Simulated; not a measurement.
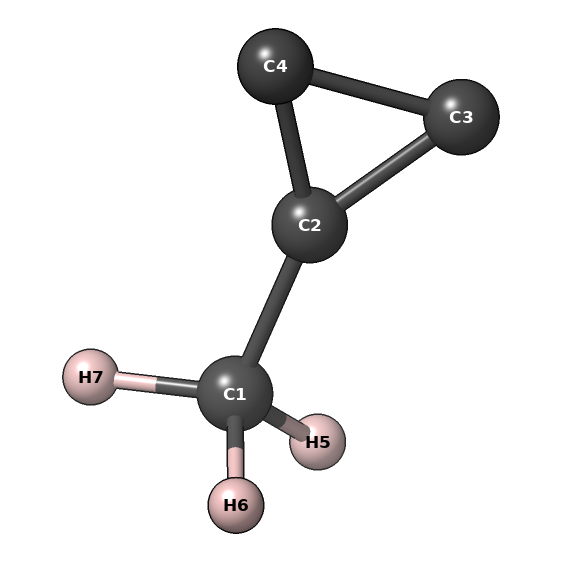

Numbered structure. The species has charge −1 and is a spin singlet. The geometry was computed by an optimisation with PBE-D4/def2-SVPD. No frequency run is at hand to confirm it as a minimum.

Give these bond angles: C2–C1–H6, C2–C1–H5, H5–C1–H7, H5–C1–H6, C1–C2–C3, C3–C2–C4, C2–C3–C4.

| angle | degrees |
| --- | --- |
| C2–C1–H6 | 109.5 |
| C2–C1–H5 | 112.4 |
| H5–C1–H7 | 108.7 |
| H5–C1–H6 | 106.9 |
| C1–C2–C3 | 147.5 |
| C3–C2–C4 | 65.0 |
| C2–C3–C4 | 57.5 |

The run behind this (7 atoms in its input) took 7 s (wall time) on 2 threads of Arm Neoverse V2. The host was shared with other jobs. The program was a development build.
